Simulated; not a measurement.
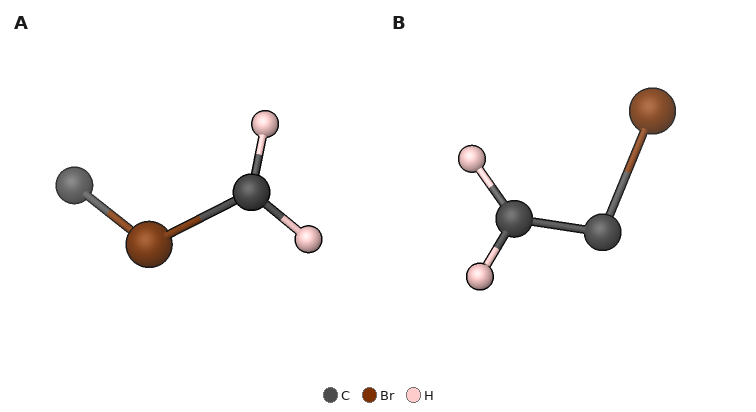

2 stationary structures of one formula. The species has charge −1 and is a spin singlet. Geometries: PBE-D4/def2-SVPD. Electronic energies: PBE-D4/def2-SVPD, without zero-point energy. No frequency run is at hand to confirm each as a minimum.

**Which structure is the most stable?**

B is lowest (Cs); A lies 5.902 eV above it (C1).

Of two timed runs behind this (inputs of 5 atoms), the shorter took 21 s of wall time and the longer 23 s, on 2 threads of Arm Neoverse V1. The hosts were shared with other jobs. The program was a development build.
